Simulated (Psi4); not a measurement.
**Single-point calculation of C$_{4}$H$_{11}$Ge**

- system: C$_{4}$H$_{11}$Ge, multiplicity 2
- method: BP86/def2-SVP, UKS (Psi4 1.11)

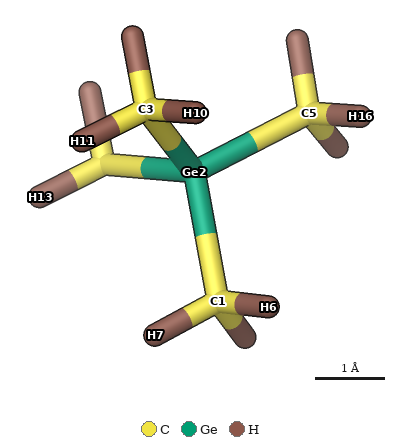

*The structure (stick view, seen at a tilt; atoms are numbered from 1 in the order of the input). Sticks mark near contacts.*

Bond lengths as drawn: C–Ge 1.96 Å and C–H 1.09 Å.

Input (job.inp):
```
memory 1600 MB

molecule mol {
  0 2
  C
  Ge 1 1.958682
  C 2 1.958688 1 109.46913
  C 2 1.958685 1 109.47156 3 -119.9881
  C 2 1.95869 1 109.47215 3 120.00774
  H 1 1.091855 2 110.66002 4 179.97503
  H 1 1.091856 6 108.25491 2 -121.43241
  H 1 1.09185 6 108.25577 7 -117.13852
  H 3 1.091859 2 110.65926 1 179.97533
  H 3 1.091842 9 108.25596 2 121.42847
  H 3 1.091858 10 108.25621 9 -117.1382
  H 4 1.091868 2 110.66048 1 179.95209
  H 4 1.091874 12 108.25472 2 121.43165
  H 5 1.091862 2 110.66162 1 59.98387
  H 5 1.091851 14 108.25524 2 -121.43241
  H 5 1.091852 15 108.25545 14 117.13765
  symmetry c1
}

set {
  basis def2-SVP
  reference uks
}

result, w = energy("bp86", return_wfn=True)
```

Machine: 1 thread of Intel Xeon (Granite Rapids), 64 GiB of memory available, shared host.

Command:
```bash
psi4 -n 1 job.inp job.out
```

Output:
```
Psi4 1.11 release

   => Loading Basis Set <=

    Name: DEF2-SVP
    Role: ORBITAL
    Keyword: BASIS

         ---------------------------------------------------------
                                   SCF
                              UKS Reference
                        1 Threads,   1525 MiB Core
         ---------------------------------------------------------

  ==> Geometry <==

    Molecular point group: c1
    Full point group: C1

    Geometry (in Angstrom), charge = 0, multiplicity = 2:

       Center              X                  Y                   Z               Mass
    ------------   -----------------  -----------------  -----------------  -----------------
         C           -0.012229615490     0.014839668118    -1.956403550061    12.000000000000
         GE          -0.012229615490     0.014839668118     0.002278449939    73.921177761000
         C           -0.012229615490    -1.831852909857     0.655107067414    12.000000000000
         C           -1.611677608034     0.937838522213     0.655184387814    12.000000000000
         C            1.586900155080     0.938385726116     0.655205070419    12.000000000000
         H            0.872863634553    -0.495410026560    -2.341634037994     1.007825032230
         H           -0.896646217301    -0.496537831869    -2.341695454576     1.007825032230
         H           -0.012869311200     1.036471274445    -2.341637082148     1.007825032230
         H           -0.011789722105    -1.854531063970     1.746730438225     1.007825032230
         H            0.872316542354    -2.365426336947     0.301558703663     1.007825032230
         H           -0.897199110691    -2.365244187146     0.302294610092     1.007825032230
         H           -1.631727081042     0.948422210283     1.746816987915     1.007825032230
         H           -2.516002418150     0.438673716523     0.301320054426     1.007825032230
         H            1.606553733554     1.971283944882     0.301796477473     1.007825032230
         H            1.606404906512     0.949965704947     1.746820421613     1.007825032230
         H            2.491356264451     0.438868684374     0.302242379565     1.007825032230

  Running in c1 symmetry.

  Rotational constants: A =      0.09985  B =      0.09984  C =      0.09606 [cm^-1]
  Rotational constants: A =   2993.43687  B =   2993.22616  C =   2879.87298 [MHz]
  Nuclear repulsion =  386.031408546997625

  Charge       = 0
  Multiplicity = 2
  Electrons    = 67
  Nalpha       = 34
  Nbeta        = 33

  ==> Algorithm <==

  SCF Algorithm Type is DF.
  DIIS enabled.
  MOM disabled.
  Fractional occupation disabled.
  Guess Type is SAD.
  Energy threshold   = 1.00e-06
  Density threshold  = 1.00e-06
  Integral threshold = 1.00e-12

  ==> Primary Basis <==

  Basis Set: DEF2-SVP
    Blend: DEF2-SVP
    Number of shells: 69
    Number of basis functions: 143
    Number of Cartesian functions: 150
    Spherical Harmonics?: true
    Max angular momentum: 2

  ==> DFT Potential <==

   => LibXC <=

    Version 7.1.2

   => Composite Functional: BP86 <=

    BP86 GGA Exchange-Correlation Functional

    Deriv               =              1
    GGA                 =           TRUE
    Meta                =          FALSE

    Exchange Hybrid     =          FALSE
    MP2 Hybrid          =          FALSE

   => Exchange Functionals <=

    1.0000     XC_GGA_X_B88

   => Correlation Functionals <=

    1.0000     XC_GGA_C_P86

   => LibXC Density Thresholds  <==

    XC_GGA_C_P86:  1.00E-15
    XC_GGA_X_B88:  1.00E-15

   => Molecular Quadrature <=

    Radial Scheme          =       TREUTLER
    Pruning Scheme         =           NONE
    Nuclear Scheme         =       TREUTLER

    Blocking Scheme        =         OCTREE
    BS radius alpha        =              1
    Pruning alpha          =              1
    Radial Points          =             75
    Spherical Points       =            302
    Total Points           =         341551
    Total Blocks           =           2576
    Max Points             =            256
    Max Functions          =            140
    Weights Tolerance      =       1.00E-15

   => Loading Basis Set <=

    Name: (DEF2-SVP AUX)
    Role: JKFIT
    Keyword: DF_BASIS_SCF

  ==> Integral Setup <==

  DFHelper Memory: AOs need 0.125 GiB; user supplied 0.170 GiB.
  SCF_SUBTYPE=INCORE selected. In-core MEM_DF algorithm will be used.
  Using in-core AOs.

  ==> MemDFJK: Density-Fitted J/K Matrices <==

    J tasked:                   Yes
    K tasked:                    No
    wK tasked:                   No
    Memory [MiB]:               174
    Algorithm:                 Core
    Schwarz Cutoff:           1E-12
    Mask sparsity (%):       1.0367
    Fitting Condition:        1E-10

   => Auxiliary Basis Set <=

  Basis Set: (DEF2-SVP AUX)
    Blend: DEF2-UNIVERSAL-JKFIT
    Number of shells: 226
    Number of basis functions: 764
    Number of Cartesian functions: 947
    Spherical Harmonics?: true
    Max angular momentum: 5

  Cached 100.0% of DFT collocation blocks in 0.947 [GiB].

  Minimum eigenvalue in the overlap matrix is 4.0858966741E-03.
  Reciprocal condition number of the overlap matrix is 7.0503240052E-04.
    Using symmetric orthogonalization.

  ==> Pre-Iterations <==

  SCF Guess: Superposition of Atomic Densities via on-the-fly atomic UHF (no occupation information).

   -------------------------
    Irrep   Nso     Nmo
   -------------------------
     A        143     143
   -------------------------
    Total     143     143
   -------------------------

  ==> Iterations <==

                           Total Energy        Delta E     RMS |[F,P]|

   @DF-UKS iter SAD: -2232.10668765865557   -2.23211e+03   0.00000e+00
   @DF-UKS iter   1: -2234.02127552355751   -1.91459e+00   1.81592e-02 DIIS/ADIIS
   @DF-UKS iter   2: -2226.63064201188081    7.39063e+00   4.91375e-02 DIIS/ADIIS
   @DF-UKS iter   3: -2235.60332520703878   -8.97268e+00   5.84732e-03 DIIS/ADIIS
   @DF-UKS iter   4: -2235.77672058842154   -1.73395e-01   3.12627e-03 DIIS/ADIIS
   @DF-UKS iter   5: -2235.87222800407062   -9.55074e-02   2.43316e-04 DIIS/ADIIS
   @DF-UKS iter   6: -2235.87250953671946   -2.81533e-04   1.36138e-04 DIIS/ADIIS
   @DF-UKS iter   7: -2235.87272175029102   -2.12214e-04   2.85960e-05 DIIS
   @DF-UKS iter   8: -2235.87273042017841   -8.66989e-06   7.80356e-06 DIIS
   @DF-UKS iter   9: -2235.87273119229985   -7.72121e-07   2.16382e-06 DIIS
   @DF-UKS iter  10: -2235.87273123952491   -4.72251e-08   1.40257e-06 DIIS
   @DF-UKS iter  11: -2235.87273126168384   -2.21589e-08   3.20863e-07 DIIS
  Energy and wave function converged.

  ==> Post-Iterations <==

   Electrons on quadrature grid:
      Nalpha   =   34.0000224301 ; deviation = 2.243e-05
      Nbeta    =   33.0000149552 ; deviation = 1.496e-05
      Ntotal   =   67.0000373853 ; deviation = 3.739e-05

   @Spin Contamination Metric:   2.888884848E-03
   @S^2 Expected:                7.500000000E-01
   @S^2 Observed:                7.528888848E-01
   @S   Expected:                5.000000000E-01
   @S   Observed:                5.000000000E-01

    Orbital Energies [Eh]
    ---------------------

    Alpha Occupied:

       1A   -397.114320     2A    -49.143198     3A    -43.769208
       4A    -43.769136     5A    -43.769030     6A     -9.920400
       7A     -9.901420     8A     -9.892444     9A     -9.892415
      10A     -5.945485    11A     -4.163638    12A     -4.163352
      13A     -4.163130    14A     -1.071305    15A     -1.070924
      16A     -1.070832    17A     -1.069004    18A     -1.068728
      19A     -0.646349    20A     -0.606896    21A     -0.601967
      22A     -0.592637    23A     -0.423870    24A     -0.370206
      25A     -0.367530    26A     -0.358671    27A     -0.354976
      28A     -0.349676    29A     -0.340348    30A     -0.339224
      31A     -0.275549    32A     -0.257297    33A     -0.252748
      34A     -0.204836

    Alpha Virtual:

      35A      0.029035    36A      0.065249    37A      0.066033
      38A      0.070354    39A      0.088824    40A      0.089048
      41A      0.102794    42A      0.107248    43A      0.120493
      44A      0.126950    45A      0.136614    46A      0.136784
      47A      0.142750    48A      0.142978    49A      0.143492
      50A      0.281782    51A      0.304754    52A      0.314731
      53A      0.354651    54A      0.360488    55A      0.369467
      56A      0.418796    57A      0.473222    58A      0.474962
      59A      0.498748    60A      0.527048    61A      0.530385
      62A      0.536576    63A      0.543430    64A      0.545025
      65A      0.567721    66A      0.581531    67A      0.582020
      68A      0.588917    69A      0.606406    70A      0.606662
      71A      0.626807    72A      0.642945    73A      0.649130
      74A      0.650798    75A      0.655942    76A      0.682815
      77A      0.700487    78A      0.703022    79A      0.780905
      80A      0.805803    81A      0.811737    82A      0.814861
      83A      0.863178    84A      0.906012    85A      0.913297
      86A      1.116154    87A      1.130552    88A      1.145053
      89A      1.233779    90A      1.261404    91A      1.356297
      92A      1.360626    93A      1.376779    94A      1.468225
      95A      1.474744    96A      1.474928    97A      1.557552
      98A      1.571297    99A      1.661508   100A      1.663928
     101A      1.672474   102A      1.702983   103A      1.717373
     104A      1.744514   105A      1.756199   106A      1.813283
     107A      1.814668   108A      1.824039   109A      1.864306
     110A      1.874112   111A      1.880074   112A      1.881383
     113A      1.888699   114A      1.941964   115A      1.947339
     116A      2.064368   117A      2.129843   118A      2.137212
     119A      2.164949   120A      2.172766   121A      2.316660
     122A      2.356624   123A      2.357004   124A      2.378826
     125A      2.389051   126A      2.390311   127A      2.398821
     128A      2.551038   129A      2.551940   130A      2.554962
     131A      2.565583   132A      2.573473   133A      2.628776
     134A      2.674744   135A      2.678174   136A      2.718307
     137A      2.842264   138A      2.845246   139A      2.862153
     140A      2.867436   141A      2.867855   142A      2.881942
     143A      2.885867

    Beta Occupied:

       1A   -397.114342     2A    -49.143070     3A    -43.769092
       4A    -43.769021     5A    -43.769005     6A     -9.907274
       7A     -9.900443     8A     -9.892449     9A     -9.892420
      10A     -5.945352    11A     -4.163465    12A     -4.163226
      13A     -4.163065    14A     -1.071131    15A     -1.070825
      16A     -1.070703    17A     -1.068875    18A     -1.068754
      19A     -0.642950    20A     -0.605889    21A     -0.601996
      22A     -0.569217    23A     -0.420858    24A     -0.366823
      25A     -0.366524    26A     -0.358266    27A     -0.351056
      28A     -0.348807    29A     -0.339289    30A     -0.337271
      31A     -0.264867    32A     -0.252581    33A     -0.250549

    Beta Virtual:

      34A     -0.118592    35A      0.030763    36A      0.065598
      37A      0.072014    38A      0.075167    39A      0.090458
      40A      0.091251    41A      0.104798    42A      0.111144
      43A      0.122415    44A      0.128809    45A      0.137673
      46A      0.140720    47A      0.143546    48A      0.146768
      49A      0.149368    50A      0.285513    51A      0.305791
      52A      0.320321    53A      0.359710    54A      0.360828
      55A      0.375829    56A      0.449756    57A      0.477231
      58A      0.477945    59A      0.504551    60A      0.528831
      61A      0.534920    62A      0.536672    63A      0.548732
      64A      0.553316    65A      0.583891    66A      0.587607
      67A      0.590823    68A      0.597917    69A      0.607857
      70A      0.610157    71A      0.632542    72A      0.646508
      73A      0.650824    74A      0.651525    75A      0.660741
      76A      0.692767    77A      0.700778    78A      0.709018
      79A      0.795290    80A      0.813478    81A      0.816341
      82A      0.821074    83A      0.865899    84A      0.907044
      85A      0.913683    86A      1.116559    87A      1.136335
      88A      1.149254    89A      1.236699    90A      1.266085
      91A      1.357190    92A      1.366639    93A      1.390612
      94A      1.468471    95A      1.474701    96A      1.474900
      97A      1.573310    98A      1.584665    99A      1.661713
     100A      1.664577   101A      1.673220   102A      1.704951
     103A      1.717904   104A      1.744652   105A      1.772225
     106A      1.815479   107A      1.816121   108A      1.855456
     109A      1.874237   110A      1.875660   111A      1.882016
     112A      1.883578   113A      1.890060   114A      1.945972
     115A      1.953308   116A      2.111100   117A      2.139521
     118A      2.163158   119A      2.167902   120A      2.178100
     121A      2.334146   122A      2.357563   123A      2.361223
     124A      2.379710   125A      2.389383   126A      2.390820
     127A      2.400759   128A      2.552622   129A      2.552932
     130A      2.556112   131A      2.567696   132A      2.575735
     133A      2.630781   134A      2.675971   135A      2.678611
     136A      2.734816   137A      2.846132   138A      2.848776
     139A      2.862515   140A      2.868859   141A      2.872023
     142A      2.885791   143A      2.890331

    Final Occupation by Irrep:
              A
    DOCC [    33 ]
    SOCC [     1 ]
    NA   [    34 ]
    NB   [    33 ]

  @DF-UKS Final Energy: -2235.87273126168384

   => Energetics <=

    Nuclear Repulsion Energy =            386.0314085469976249
    One-Electron Energy =               -3875.4161509002988169
    Two-Electron Energy =                1358.5750962516310665
    DFT Exchange-Correlation Energy =    -105.0630851600136708
    Empirical Dispersion Energy =           0.0000000000000000
    VV10 Nonlocal Energy =                  0.0000000000000000
    Total Energy =                      -2235.8727312616838390

  UHF NO Occupations:
  HONO-2 :   32  A 1.9996291
  HONO-1 :   33  A 1.9993117
  HONO-0 :   34  A 1.0000000
  LUNO+0 :   35  A 0.0006883
  LUNO+1 :   36  A 0.0003709
  LUNO+2 :   37  A 0.0002745
  LUNO+3 :   38  A 0.0001042

Computation Completed

Properties will be evaluated at   0.000000,   0.000000,   0.000000 [a0]

Properties computed using the SCF density matrix

 Multipole Moments:

 ------------------------------------------------------------------------------------
     Multipole            Electronic (a.u.)      Nuclear  (a.u.)        Total (a.u.)
 ------------------------------------------------------------------------------------

 L = 1.  Multiply by 2.5417464519 to convert [e a0] to [Debye]
 Dipole X            :         -1.4232119            1.5051544            0.0819425
 Dipole Y            :          1.4922863           -1.8204270           -0.3281407
 Dipole Z            :          0.3452342           -0.2795250            0.0657092
 Magnitude           :                                                    0.3445412

 ------------------------------------------------------------------------------------

	total time  =         16 seconds =       0.27 minutes

    Psi4 run time: 0:00:16.23
```

Summary:

```json
{"quantity": "outcome", "value": "converged"}
{"quantity": "total energy", "value": "−2235.872731 hartree"}
{"quantity": "basis functions", "value": "143"}
{"quantity": "⟨S²⟩", "value": "0.753"}
{"quantity": "dipole moment", "value": "0.88 D"}
{"quantity": "wall time", "value": "17 s"}
{"quantity": "peak memory", "value": "1.3 GiB"}
```
